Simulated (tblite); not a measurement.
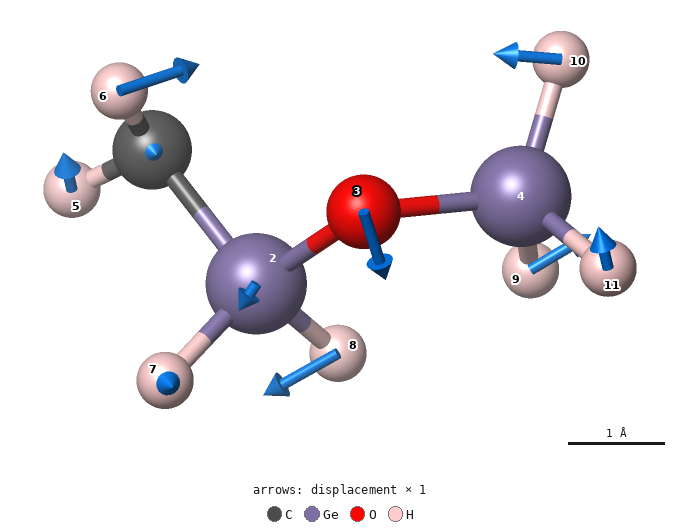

This is a relaxation of CH₇Ge₂O (multiplicity 2). The starting structure is drawn; blue arrows show the displacements, at their true length. The two geometries are superimposed by the best rigid fit.

The picture is a ball-and-stick view, seen at a tilt.

Computed with tblite 0.8.0, GFN2-xTB geometry optimisation, gas phase. 

Describe the change and its energy.

Answer. The energy falls by 63.7 kJ/mol in 87 geometry steps. An H atom moves most after the best rigid fit: 1.02 Å. By element the largest moves are H 1.02 Å, O 0.90 Å, Ge 0.35 Å, C 0.19 Å. Among the contacts that change: Ge–H 1.566 → 1.495 Å, Ge–O 1.791 → 1.732 Å, Ge–H 1.551 → 1.506 Å, Ge–O 1.796 → 1.755 Å. Bond angles that change, for instance: Ge–O–Ge 111.7° → 142.8°, Ge–C–H 107.4° → 122.1°, Ge–C–H 110.8° → 122.1°. Among other motions, groups turn about Ge–O by about 55°, Ge–O by about 55°.

Cost: the GFN2-xTB geometry optimisation behind this (11 atoms in its input) took 0.31 s (wall time) on one thread of Arm Neoverse V2, with a peak memory of 0.18 GiB. The host was shared with other jobs.
